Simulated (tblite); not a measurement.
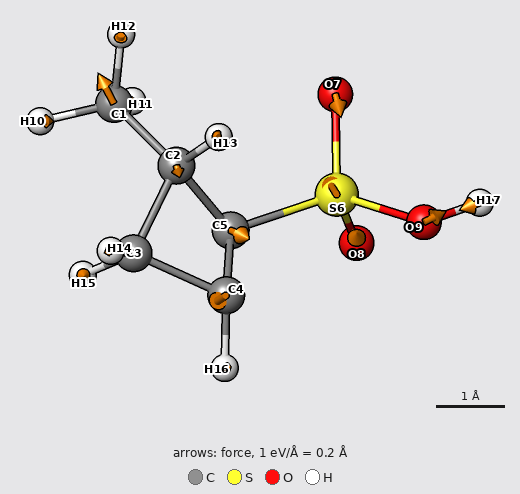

Starting geometry of C₅H₈O₃S (charge −1, multiplicity 2) with the computed forces as orange arrows. The picture is a ball-and-stick view, seen at a tilt.

Level of theory: tblite, GFN2-xTB geometry optimisation, gas phase. 

### Is this structure relaxed? If not, where do the atoms go?

It isn't relaxed: the largest force vector, on S6, is 4.10 eV/Å. The final displacements have little in common with the starting forces (cosine between the two patterns 0.28). H12 moves most after the best rigid fit: 0.94 Å. Largest moves by element: H 0.94 Å, C 0.69 Å, O 0.55 Å, S 0.08 Å. Near-neighbour distances that change, for instance: S6–O9 1.685 → 1.817 Å, C4–C5 1.499 → 1.388 Å, S6–O8 1.518 → 1.463 Å, O9–H17 1.007 → 0.955 Å. Among the angles between lasting bonds that change: C5–C4–H16 116.7° → 134.4°, C3–C4–H16 114.6° → 131.3°, C4–C5–S6 118.4° → 128.6°. Among other motions, torsion angles change about S6–O9 by about 60°, C1–C2 by about 55°, C5–S6 by about 35°. After 130 geometry steps the energy has fallen by 1.409 eV.

The GFN2-xTB geometry optimisation behind this (17 atoms in its input) took 1.7 s (wall time) on one thread of Intel Xeon Platinum 8259CL, with a peak memory of 0.18 GiB. The host was shared, so the time is rough.
